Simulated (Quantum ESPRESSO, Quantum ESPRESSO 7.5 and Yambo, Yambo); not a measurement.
# Excitons of Te2W (2H monolayer) on ever denser meshes

Wanted: excitons and ε₂ of Te2W (2H monolayer), with cost.

Calculated with Quantum ESPRESSO 7.5 and Yambo 5.3.0; PBE and many-body steps on it, plane waves.

### 1. Starting point

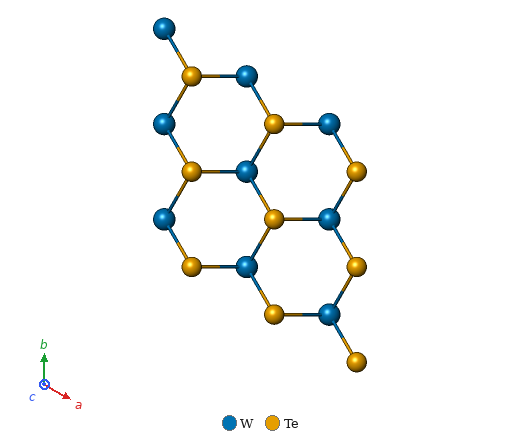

Start, viewed from above; tungsten blue, tellurium orange. 3×3×1 cells are drawn.

The cell holds 3 atoms: 1 W and 2 Te. Cell: a = 3.563 Å, b = 3.563 Å, c = 17.000 Å, α = 90.0°, β = 90.0°, γ = 120.0°. Vacuum lies along c.

The structure was relaxed with PBE. The runs that relaxed it are not among those shown. Spin-orbit coupling is left out unless a step names it.

### 2. Empty states on the mesh, 6×6×1 mesh, 118 bands

This step: Quantum ESPRESSO 7.5; DFT, PBE, plane waves, norm-conserving pseudopotentials.

The sums over transitions need many empty states on a uniform mesh; this step solves for them.

Contents of pw.in:

```
&control
  calculation = 'nscf'
  prefix = 'x'
  outdir = 'o'
  pseudo_dir = 'pseudo'
/
&system
  ibrav = 0
  nat = 3
  ntyp = 2
  ecutwfc = 88.0
  nbnd = 118
  force_symmorphic = .true.
/
&electrons
  conv_thr = 1e-9
  electron_maxstep = 80
  diago_full_acc = .true.
  diago_thr_init = 5e-6
/
ATOMIC_SPECIES
  W 183.84 W.upf
  Te 127.6 Te.upf
CELL_PARAMETERS angstrom
  3.5629573132 0.0000000002 0.0000000000
  -1.7814786568 3.0856115457 0.0000000000
  0.0000000000 0.0000000000 17.0000000000
ATOMIC_POSITIONS crystal
  W 0.3333333333 0.6666666667 0.5000000000
  Te 0.6666666667 0.3333333333 0.6068406642
  Te 0.6666666667 0.3333333333 0.3931593358
K_POINTS automatic
  6 6 1 0 0 0
```

On the command line:

```sh
> OMP_NUM_THREADS=1 mpirun -n 4 pw.x -nk 4 -in pw.in > pw.out
```

What it wrote:

```text
Program PWSCF v.7.5 starts

     This program is part of the open-source Quantum ESPRESSO suite
     for quantum simulation of materials; please cite
         "P. Giannozzi et al., J. Phys.:Condens. Matter 21 395502 (2009);
         "P. Giannozzi et al., J. Phys.:Condens. Matter 29 465901 (2017);
         "P. Giannozzi et al., J. Chem. Phys. 152 154105 (2020);
     in publications or presentations arising from this work. More details at

     Atomic positions and unit cell read from directory:
     o/x.save/

     Message from routine setup:
[...]
22.8979  22.9886  23.3500  23.4486  24.0161  24.5018  24.7983  25.0309
     [... 3 further rows ...]
    32.3893  32.6464  32.6855  32.7459  33.2133  33.2907  33.8142  34.0218
    34.3047  34.3786  34.6978  34.9526  35.3152  35.3770

          k = 0.0000-0.5774 0.0000 ( 17584 PWs)   bands (ev):

     [... further k-points ...]

     highest occupied, lowest unoccupied level (ev):     2.9054    3.9582

     XML data file, pseudopotentials, collected wavefunctions

=------------------------------------------------------------------------------=
   JOB DONE.
=------------------------------------------------------------------------------=
```

Run time: 51 s. Hardware: 4 MPI ranks of Arm Neoverse V2, shared host; peak memory 1.2 GiB.

Numbers from this step:

| Quantity | Value |
| --- | --- |
| gap | 1.053 eV |
| k of the valence top | 0.3333, 0.3333, 0 |
| k of the conduction bottom | 0.3333, 0.3333, 0 |
| least direct gap | 1.053 eV |
| k points computed | 7 |
| lowest point of the top converged band, above the valence top | 31.82 eV |

On this mesh the gap is 1.053 eV.

The density comes from a self-consistent run that is not shown.

### 3. Conversion and set-up

This step: Yambo 5.3.0; conversion and set-up on PBE, plane waves, norm-conserving pseudopotentials.

The states are converted to the many-body program's format and the q mesh is built.

On the command line:

```sh
> (cd o/x.save; p2y > p2y.log; mv SAVE ../..); yambo > setup.log
```

What it wrote:

```text
 Yambo, version 5.3.0

 [02] CORE Variables Setup
 =========================

  [02.01] Unit cells
  ==================

  Cell kind             :  HCP
  Atoms in the cell     :  W  Te
  number of W  atoms    :  1
  number of Te atoms    :  2

  List of atomic masses
  Mass of W     :  183.8400
  Mass of Te    :  127.6000

  List of atomic coordinates    : [cc]
  W1       : -0.58861E-09   3.8873       16.063      order 1
  Te1       :   3.36651   1.94365  19.49497  order 2
  Te2       :   3.36651   1.94365  12.63038  order 3

[...]
BZ  Q-points                                      :   36

 K/Q-points units:
 rlu = crystal or reduced units; cc = cartesian coordinates; iku = interal k-units

 Q [1]          [rlu]:  0.000000  0.000000  0.000000
 Q [2]          [rlu]:  0.95346E-17  0.16667       0.0000
 Q [3]          [rlu]:  0.19069E-16  0.33333       0.0000
 Q [4]          [rlu]: -0.28604E-16 -0.50000       0.0000
 Q [5]          [rlu]:  0.166667  0.166667  0.000000
 Q [6]          [rlu]:  0.166667  0.333333  0.000000
 Q [7]          [rlu]:  0.333333  0.333333  0.000000

  [03.01] X indexes
  =================

   [03.01.01] Sigma indexes
   ========================

 [06] Game Over & Game summary
```

### 4. Screening and self-energy, 6×6×1 mesh, 118 bands, screening to 108.8 eV

G0W0 replaces the xc potential by the self-energy, built once from these orbitals. Only a window of levels is corrected, while the sums run over the empty bands that the input names.

This step: G0W0 on PBE, plane waves, norm-conserving pseudopotentials.

Contents of gw1.in:

```
HF_and_locXC
gw0
dyson
ppa
em1d
rim_cut
rim_w
RandQpts= 3000000
RandGvec= 100 RL
CUTGeo= "slab z"
RandGvecW= 9 RL
EXXRLvcs= 88 Ry
VXCRLvcs= 352 Ry
Chimod= "HARTREE"
% BndsRnXp
 1 | 118 |
%
NGsBlkXp= 8 Ry
% LongDrXp
 1 | 1 | 0 |
%
% GbndRnge
 1 | 118 |
%
DysSolver= "n"
ExtendOut
PPAPntXp= 27.21138 eV
% QPkrange
 7 | 7 | 30 | 33 |
 1 | 1 | 30 | 33 |
%
```

On the command line:

```sh
> OMP_NUM_THREADS=2 mpirun -n 2 yambo -F gw1.in -J gw1 -C gw1 > gw1.log
```

What it wrote:

```text
 Yambo, version 5.3.0

 [02] CORE Variables Setup
 =========================

  [... cell, symmetries and grids as in the set-up ...]

  [02.05] Energies & Occupations
  ==============================

  [X] === General ===
  [X] Electronic Temperature                        :  0.000000  0.000000 [eV K]
  [X] Bosonic    Temperature                        :  0.000000  0.000000 [eV K]
  [X] Finite Temperature mode                       : no
  [X] El. density                                   :  0.33173E+24 [cm-3]
[...]
QP @ state[ 1 ] b range                          :   30   33
  QP @ state[ 2 ] K range                          :   7   7
  QP @ state[ 2 ] b range                          :   30   33
  GF energies kind                                 : Perdew, Burke & Ernzerhof(X)+Perdew, Burke & Ernzerhof(C)
  GF WF`s kind                                     : Perdew, Burke & Ernzerhof(X)+Perdew, Burke & Ernzerhof(C)
  Xs energies kind                                 : Perdew, Burke & Ernzerhof(X)+Perdew, Burke & Ernzerhof(C)
  Xs WF`s kind                                     : Perdew, Burke & Ernzerhof(X)+Perdew, Burke & Ernzerhof(C)

 [14] Game Over & Game summary
```

Numbers from this step:

```yaml
g0w0_gap_on_the_points_computed: 1.762 eV
starting_gap_on_the_mesh: 1.053 eV
k_of_the_valence_top: 0.3333, 0.3333, 0
k_of_the_conduction_bottom: 0.3333, 0.3333, 0
least_direct_g0w0_gap_on_the_computed_points: 1.762 eV
```

The gap on the mesh goes from 1.05 eV to 1.76 eV, a correction of +0.71 eV.

The gap opens by 0.709 eV; the next steps shift the empty bands rigidly by 0.709 eV.

### 5. Empty states on the mesh, 6×6×1 mesh, 53 bands

This step: Quantum ESPRESSO 7.5; DFT, PBE, plane waves, norm-conserving pseudopotentials.

pw.in, as its differences from that of step 2:

```diff
@@ -11,3 +11,3 @@
   ecutwfc = 88.0
-  nbnd = 118
+  nbnd = 53
   force_symmorphic = .true.
```

On the command line:

```sh
> OMP_NUM_THREADS=1 mpirun -n 4 pw.x -nk 4 -in pw.in > pw.out
```

What it wrote:

```text
[banner, memory and clock lines left out]
Program PWSCF v.7.5 starts

     Atomic positions and unit cell read from directory:
     o/x.save/

     Message from routine setup:
     using ibrav=0 with symmetry is DISCOURAGED, use correct ibrav instead

     G-vector sticks info

     bravais-lattice index     =            0
     lattice parameter (alat)  =       6.7330  a.u.
     unit-cell volume          =    1261.2390 (a.u.)^3
     number of atoms/cell      =            3
     number of atomic types    =            2
     number of electrons       =        62.00
[...]
14.9170  15.5438  15.5697  16.0110  17.1851

          k =-0.0000 0.3849 0.0000 ( 17580 PWs)   bands (ev):

  -156.3903-156.3903-106.4368-106.4368-106.4368-106.4368-106.3753-106.3752
[...]
4.7691   5.6873   6.6905   7.5441   8.4053   8.7789   9.4482   9.7079
    10.7821  11.2354  12.3476  12.5185  12.6923  13.5640  14.3013  14.5872
    14.8725  15.7507  16.1859  16.2149  16.3047

          k = 0.0000-0.5774 0.0000 ( 17584 PWs)   bands (ev):

     [... further k-points ...]

     highest occupied, lowest unoccupied level (ev):     2.9054    3.9582

     XML data file, pseudopotentials, collected wavefunctions
```

Wall time 12 s (4 MPI ranks); peak memory 0.82 GiB.

Numbers from this step:

```
gap                                                           : 1.053 eV
k of the valence top                                          : 0.3333, 0.3333, 0
k of the conduction bottom                                    : 0.3333, 0.3333, 0
least direct gap                                              : 1.053 eV
k points computed                                             : 7
lowest point of the top converged band, above the valence top : 12.28 eV
```

On this mesh the gap is 1.053 eV.

### 6. Conversion and set-up

This step: Yambo 5.3.0; conversion and set-up on PBE, plane waves, norm-conserving pseudopotentials.

On the command line:

```sh
> (cd o/x.save; p2y > p2y.log; mv SAVE ../..); yambo > setup.log
```

What it wrote:

```text
 Yambo, version 5.3.0

 [02] CORE Variables Setup
 =========================

  [02.01] Unit cells
  ==================

  Cell kind             :  HCP
  Atoms in the cell     :  W  Te
  number of W  atoms    :  1
  number of Te atoms    :  2

  List of atomic masses
  Mass of W     :  183.8400
  Mass of Te    :  127.6000

  List of atomic coordinates    : [cc]
  W1       : -0.58861E-09   3.8873       16.063      order 1
  Te1       :   3.36651   1.94365  19.49497  order 2
  Te2       :   3.36651   1.94365  12.63038  order 3

[...]
BZ  Q-points                                      :   36

 K/Q-points units:
 rlu = crystal or reduced units; cc = cartesian coordinates; iku = interal k-units

 Q [1]          [rlu]:  0.000000  0.000000  0.000000
 Q [2]          [rlu]:  0.95346E-17  0.16667       0.0000
 Q [3]          [rlu]:  0.19069E-16  0.33333       0.0000
 Q [4]          [rlu]: -0.28604E-16 -0.50000       0.0000
 Q [5]          [rlu]:  0.166667  0.166667  0.000000
 Q [6]          [rlu]:  0.166667  0.333333  0.000000
 Q [7]          [rlu]:  0.333333  0.333333  0.000000

  [03.01] X indexes
  =================

   [03.01.01] Sigma indexes
   ========================

 [06] Game Over & Game summary
```

[end of part 1 of 5]

[Paths, hosts, dates, memory and timing lines, banners, echoed tables and standing remarks are left out of the program output.]

[Logs are printed without paths, hosts, clocks, repeated set-up lines and the standing remarks that a program may print on its own settings, such as how far it seeks lower states.]

[Runs of the session that timed out or met a known fault of the program may be left out.]

[Hosts, paths, dates, database ids (printed as entryN), source tags and the programs' standing remarks are cut or masked in the printed files.]
